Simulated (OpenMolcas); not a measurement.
# C4H12O4Si (tetramethyl orthosilicate (TMOS)): HF/ANO-RCC-VDZ (sfX2C)

Aim: the vertical ionisation energy of C4H12O4Si (tetramethyl orthosilicate (TMOS)) at HF/ANO-RCC-VDZ (sfX2C), from 2 runs. 

The results are computed with OpenMolcas 26.06.

## 1. The system as given

C4H12O4Si has 21 atoms, charge 0, and is taken as a singlet. SMILES: `CO[Si](OC)(OC)OC`. The coordinates come from a GFN2-xTB relaxation. This is one conformer, not always the lowest.

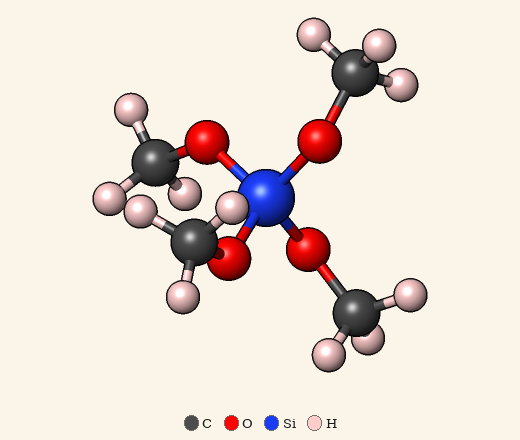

Viewed from a chosen angle; carbon dark grey, oxygen red, silicon blue, hydrogen pink.

## 2. A single-point energy at HF/ANO-RCC-VDZ (sfX2C)

The input, job.inp:

```
* C4H12O4Si Hartree-Fock
&GATEWAY
Coord
21
angstrom
C        1.789730      -1.672370      -1.193570
O        0.490120      -1.347660      -0.768540
Si       0.001180       0.002700      -0.009130
O       -0.063280       1.364960      -0.891570
C       -0.987660       1.690100      -1.899080
O       -1.524670      -0.285200       0.468550
C       -2.019440      -1.428570       1.118510
O        1.101000       0.276640       1.154880
C        1.216950       1.410050       1.977660
H        2.093030      -1.031020      -2.023780
H        1.775780      -2.712570      -1.520630
H        2.500570      -1.550620      -0.376060
H       -0.817110       2.731140      -2.174900
H       -2.007900       1.565410      -1.535750
H       -0.843330       1.051110      -2.772680
H       -1.749540      -2.328850       0.566130
H       -1.614290      -1.500530       2.129980
H       -3.104770      -1.333880       1.164920
H        0.373620       1.470100       2.668930
H        1.244490       2.318360       1.375300
H        2.145510       1.310700       2.540820
Basis
ANO-RCC-VDZ
Group
NoSym
RX2C
&SEWARD
Expert
&SCF
PrOrbitals
0
```

Command:

```console
export MOLCAS_MEM=1860
pymolcas job.inp > job.log
```

Log:

```text
--- Start Module: gateway ---
[...]
--- Stop Module: gateway /rc=_RC_ALL_IS_WELL_ ---
--- Start Module: seward ---
[...]
 ###    WARNING:  EXPERT option is ON!                                       ###
 ###############################################################################
               SEWARD will generate:
[...]
      Basis functions          109
--- Stop Module: seward /rc=_RC_ALL_IS_WELL_ ---
[...]
--- Start Module: scf ---
[...]
       Convergence after  11 Iterations
[...]
::    Total SCF energy                               -747.7335388059
[...]
      Total spin, S                                     0.0000000000
[...]
      Total electronic charge=   82.000000
      Total            charge=   -0.000000
[...]
      Dipole Moment (debye):
      Origin of the operator (angstrom)=    0.0005    0.0013   -0.0050
                   X= -1.3115E-03               Y= -8.3984E-03               Z=  7.6105E-02           Total=  7.6578E-02
      Quadrupole Moment (debye*angstrom):
[...]
--- Stop Module: scf /rc=_RC_ALL_IS_WELL_ ---
[...]
```

It took 32 s on 1 thread of Arm Neoverse V1, shared host; peak memory 0.65 GiB.

## 3. The doublet cation at the same level

job.inp: that of step 2 with these lines changed.

```diff
@@ -1,4 +1,5 @@
 * C4H12O4Si Hartree-Fock
+>>> EXPORT MOLCAS_PRINT=2
 &GATEWAY
-Coord
+COORD
 21
@@ -26,11 +27,11 @@
 H        2.145510       1.310700       2.540820
-Basis
-ANO-RCC-VDZ
-Group
-NoSym
+BASIS=ANO-RCC-VDZ
+GROUP=NoSym
 RX2C
 &SEWARD
-Expert
+EXPERT
 &SCF
-PrOrbitals
-0
+UHF
+CHARGE=1
+SPIN=2
+PRORBITALS=0
```

Command:

```console
export MOLCAS_MEM=1860
pymolcas job.inp > job.log
```

Log:

```text
--- Start Module: gateway ---
[...]
--- Stop Module: gateway /rc=_RC_ALL_IS_WELL_ ---
--- Start Module: seward ---
[...]
 ###    WARNING:  EXPERT option is ON!                                       ###
 ###############################################################################
               SEWARD will generate:
[...]
      Basis functions          109
--- Stop Module: seward /rc=_RC_ALL_IS_WELL_ ---
[...]
--- Start Module: scf ---
[...]
       Convergence after  31 Iterations
[...]
::    Total SCF energy                               -747.3496190145
[...]
      Total spin, S                                     0.5393461098
[...]
      Total electronic charge=   81.000000
      Total            charge=    1.000000
[...]
      Dipole Moment (debye):
      Origin of the operator (angstrom)=    0.0005    0.0013   -0.0050
                   X=  9.6233E-01               Y=  1.6616E-02               Z= -3.6627E+00           Total=  3.7870E+00
      Center of Charge (angstrom)
[...]
--- Stop Module: scf /rc=_RC_ALL_IS_WELL_ ---
[...]
```

Run time: 45 s. Hardware: 1 thread of Arm Neoverse V1, shared host; peak memory 0.64 GiB.

## 4. What came out

At HF/ANO-RCC-VDZ (sfX2C):

| quantity | value |
| --- | --- |
| singlet C4H12O4Si: total energy | -747.73354 Eh |
| singlet C4H12O4Si: dipole moment | 0.08 D |
| singlet C4H12O4Si: HOMO energy | -12.34 eV |
| singlet C4H12O4Si: LUMO energy | 2.32 eV |
| singlet C4H12O4Si: HOMO–LUMO gap | 14.66 eV |
| doublet cation: total energy | -747.34962 Eh |
| doublet cation: HOMO energy (highest over α and β) | -15.54 eV |
| doublet cation: LUMO energy (lowest over α and β) | -8.37 eV |
| doublet cation: ⟨S²⟩ | 0.830 |
| vertical ionisation energy (to the doublet cation) | 10.447 eV |

What this shows: The vertical ionisation energy comes to 10.45 eV (1008 kJ/mol). −ε(HOMO) before ionisation, 12.34 eV, is 1.89 eV above this ionisation energy. Mulliken charges (doublet cation) run from -0.95 on O8 to +2.37 on Si3.
